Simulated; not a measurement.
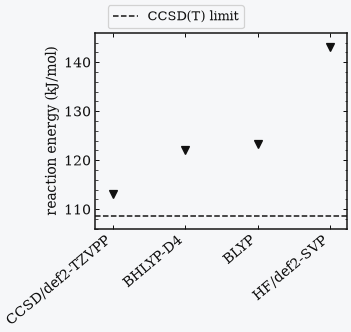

Electronic reaction energy of GaHCl₂ ([Cl][GaH][Cl]) + CH₆Si (C[SiH3]) → CH₆ClGaSi ([SiH3][CH2][GaH][Cl]) + HCl (Cl) (SMILES in brackets) at several levels (functionals in def2-TZVPP unless a basis is named), isolated molecules at PBE0-D4 triple-zeta geometries, minima by their frequencies, no zero-point or thermal terms. The line is frozen-core CCSD(T) at the basis limit (MP2 extrapolated from triple and quadruple zeta, plus CCSD(T) less MP2 in a smaller set). No dispersion term is added to BLYP. The distance of CCSD/def2-TZVPP and HF/def2-SVP to the limit includes basis error.

Question: Which level comes closest to the line (CCSD(T) limit), and which misses most?

Answer: Closest CCSD/def2-TZVPP (113.2 kJ/mol), against 108.7 kJ/mol; farthest HF/def2-SVP (143.1 kJ/mol).

Question: What range do the values span, the line included?

Answer: From 108.7 kJ/mol (CCSD(T) limit) to 143.1 kJ/mol (HF/def2-SVP).

Note: no scalar relativity up to krypton; outer-core shells are correlated without core-valence functions, which makes the correlated values less sure; one conformer of each flexible molecule.
